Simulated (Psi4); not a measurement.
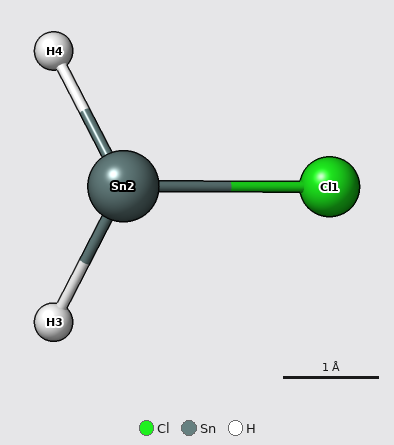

**Figure 1.** The input geometry (ball-and-stick view, seen on its broad side; atoms are numbered from 1 in the order of the input). Sticks mark near contacts.

## SnH2Cl: single-point calculation

The run: single-point calculation of SnH2Cl, multiplicity 4. Method and program: MP2/def2-SVP, UHF (Psi4 1.11).

The run did not end well. The geometry is that of the parent species in another charge or spin state. The geometry comes from this level: PBE0-D4/def2-TZVP.

### Input (input.inp)
```
memory 1600 mb

molecule {
  0 4
  Cl    -3.55759840     0.75286689    -1.10548978
  Sn     0.71809593    -0.33939481    -0.75041024
  H      0.77951203    -2.83458919     1.34094966
  H      2.16468128     2.30735560     0.47639996
  units bohr
  symmetry c1
}

set reference uhf
set puream true
set scf_type direct
set num_frozen_docc 9
set ints_tolerance 1e-08
set maxiter 100
set mom_start 5

energy("mp2/def2-SVP")
```

Hardware: 1 thread of Intel Xeon @ 2.50GHz (Skylake/Cascade Lake), 16 GiB of memory available, shared host.

Launched with:
```bash
psi4 -i input.inp -o input.out -n 1
```

### What the program printed
```
Psi4 1.11 release

   => Loading Basis Set <=

    Name: DEF2-SVP
    Role: ORBITAL
    Keyword: BASIS

    !!!  WARNING: ECP capability is in beta. Please check occupations closely.  !!!

         ---------------------------------------------------------
                                   SCF
                              UHF Reference
                        1 Threads,   1525 MiB Core
         ---------------------------------------------------------

  ==> Geometry <==

    Molecular point group: c1
    Full point group: C1

    Geometry (in Bohr), charge = 0, multiplicity = 4:

       Center              X                  Y                   Z               Mass
    ------------   -----------------  -----------------  -----------------  -----------------
         CL          -3.332361852482     0.847831296603    -0.297250616429    34.968852682000
         SN           0.943332477518    -0.244430403397     0.057828923571   119.902201630000
         H            1.004748577518    -2.739624783397     2.149188823571     1.007825032230
         H            2.389917827518     2.402320006603     1.284639123571     1.007825032230

  Running in c1 symmetry.

  Rotational constants: A =      3.03920  B =      0.11094  C =      0.10903 [cm^-1]
  Rotational constants: A =  91113.03068  B =   3326.03022  C =   3268.64771 [MHz]
  Nuclear repulsion =  103.714349053145213

  Charge       = 0
  Multiplicity = 4
  Electrons    = 41
  Nalpha       = 22
  Nbeta        = 19

  ==> Algorithm <==

  SCF Algorithm Type is DIRECT.
  DIIS enabled.
  MOM enabled.
  Fractional occupation disabled.
  Guess Type is SAD.
  Energy threshold   = 1.00e-08
  Density threshold  = 1.00e-08
  Integral threshold = 1.00e-08

  ==> Primary Basis <==

  Basis Set: DEF2-SVP
    Blend: DEF2-SVP
    Number of shells: 24
    Number of basis functions: 54
    Number of Cartesian functions: 57
    Spherical Harmonics?: true
    Max angular momentum: 2

  Core potential: DEF2-SVP
    Number of shells: 4
    Number of ECP primitives: 18
    Number of ECP core electrons: 28
    Max angular momentum: 3

   => Loading Basis Set <=

    Name: (DEF2-SVP AUX)
    Role: JKFIT
    Keyword: DF_BASIS_SCF

  Starting with a DF guess...

  ==> Integral Setup <==

  DFHelper Memory: AOs need 0.010 GiB; user supplied 1.118 GiB.
  SCF_SUBTYPE=INCORE selected. In-core MEM_DF algorithm will be used.
  Using in-core AOs.

  ==> MemDFJK: Density-Fitted J/K Matrices <==

    J tasked:                   Yes
    K tasked:                   Yes
    wK tasked:                   No
    Memory [MiB]:              1144
    Algorithm:                 Core
    Schwarz Cutoff:           1E-08
    Mask sparsity (%):       3.1550
    Fitting Condition:        1E-10

   => Auxiliary Basis Set <=

  Basis Set: (DEF2-SVP AUX)
    Blend: DEF2-UNIVERSAL-JKFIT
    Number of shells: 96
    Number of basis functions: 382
    Number of Cartesian functions: 504
    Spherical Harmonics?: true
    Max angular momentum: 5

  Minimum eigenvalue in the overlap matrix is 2.5133622295E-02.
  Reciprocal condition number of the overlap matrix is 6.8881910132E-03.
    Using symmetric orthogonalization.

  ==> Pre-Iterations <==

  SCF Guess: Superposition of Atomic Densities via on-the-fly atomic UHF (no occupation information).

   -------------------------
    Irrep   Nso     Nmo
   -------------------------
     A         54      54
   -------------------------
    Total      54      54
   -------------------------

  ==> Iterations <==

                           Total Energy        Delta E     RMS |[F,P]|

   @DF-UHF iter SAD:  -672.05412465255370   -6.72054e+02   0.00000e+00
   @DF-UHF iter   1:  -673.57147376144133   -1.51735e+00   4.48572e-03 ADIIS/DIIS
   @DF-UHF iter   2:  -673.60893966879826   -3.74659e-02   2.12939e-03 ADIIS/DIIS
   @DF-UHF iter   3:  -673.61757992656521   -8.64026e-03   6.63969e-04 ADIIS/DIIS
   @DF-UHF iter   4:  -673.62087609442619   -3.29617e-03   4.18609e-04 ADIIS/DIIS
   @DF-UHF iter   5:  -673.62255099051606   -1.67490e-03   2.67586e-04 ADIIS/DIIS/MOM
   @DF-UHF iter   6:  -673.62387689998695   -1.32591e-03   2.86864e-04 ADIIS/DIIS/MOM
   @DF-UHF iter   7:  -673.62331815133905    5.58749e-04   2.73250e-04 ADIIS/DIIS/MOM
   @DF-UHF iter   8:  -673.62095136865810    2.36678e-03   2.29999e-04 ADIIS/DIIS/MOM
   @DF-UHF iter   9:  -673.61993366780678    1.01770e-03   2.23064e-04 ADIIS/DIIS/MOM
[... 81 lines of further cycles ...]
   @DF-UHF iter  91:  -654.33926972770325   -3.96968e+00   1.97936e-02 ADIIS/DIIS/MOM
   @DF-UHF iter  92:  -642.77340854031991    1.15659e+01   3.53590e-02 ADIIS/DIIS/MOM
   @DF-UHF iter  93:  -645.37056242368317   -2.59715e+00   3.38461e-02 ADIIS/DIIS/MOM
   @DF-UHF iter  94:  -648.33220299451170   -2.96164e+00   3.78739e-02 ADIIS/DIIS/MOM
   @DF-UHF iter  95:  -645.87822892437657    2.45397e+00   3.71235e-02 ADIIS/DIIS/MOM
   @DF-UHF iter  96:  -645.82067639450520    5.75525e-02   3.72884e-02 ADIIS/DIIS/MOM
   @DF-UHF iter  97:  -645.87659464200203   -5.59182e-02   3.69148e-02 ADIIS/DIIS/MOM
   @DF-UHF iter  98:  -653.50906985451184   -7.63248e+00   1.99501e-02 ADIIS/DIIS/MOM
   @DF-UHF iter  99:  -653.28956636245914    2.19503e-01   1.92961e-02 ADIIS/DIIS/MOM
   @DF-UHF iter 100:  -653.66022393913863   -3.70658e-01   9.06710e-03 ADIIS/DIIS/MOM

PsiException: Could not converge SCF iterations in 100 iterations.

  UHF NO Occupations:
  HONO-2 :   20  A 1.0000000
  HONO-1 :   21  A 1.0000000
  HONO-0 :   22  A 1.0000000
  LUNO+0 :   23  A 0.9925676
  LUNO+1 :   24  A 0.9468408
  LUNO+2 :   25  A 0.9082904
  LUNO+3 :   26  A 0.5461255

PsiException: Could not converge SCF DF preiterations in 100 iterations.

psi4.driver.p4util.exceptions.SCFConvergenceError: Could not converge SCF DF preiterations in 100 iterations.

Printing out the relevant lines from the Psithon --> Python processed input file:
    core.set_global_option("SCF_TYPE", "direct")
    core.set_global_option("NUM_FROZEN_DOCC", 9)
    core.set_global_option("INTS_TOLERANCE", 1e-08)
    core.set_global_option("MAXITER", 100)
    core.set_global_option("MOM_START", 5)
--> energy("mp2/def2-SVP")

!-------------------------------------------------------------!
!                                                             !
!  Could not converge SCF DF preiterations in 100 iterations. !
!                                                             !
!-------------------------------------------------------------!

    Psi4 run time: 0:00:04.72
```

### What the run reported

```tsv
quantity	value
outcome	not converged
wall time	6.6 s
peak memory	0.2 GiB
```

The run did not converge: “Could not converge SCF DF preiterations in 100 iterations.” Its last values are not results. The record of the run, not the program, notes: occupations held by overlap or a lasting level shift; may not be the lowest state.
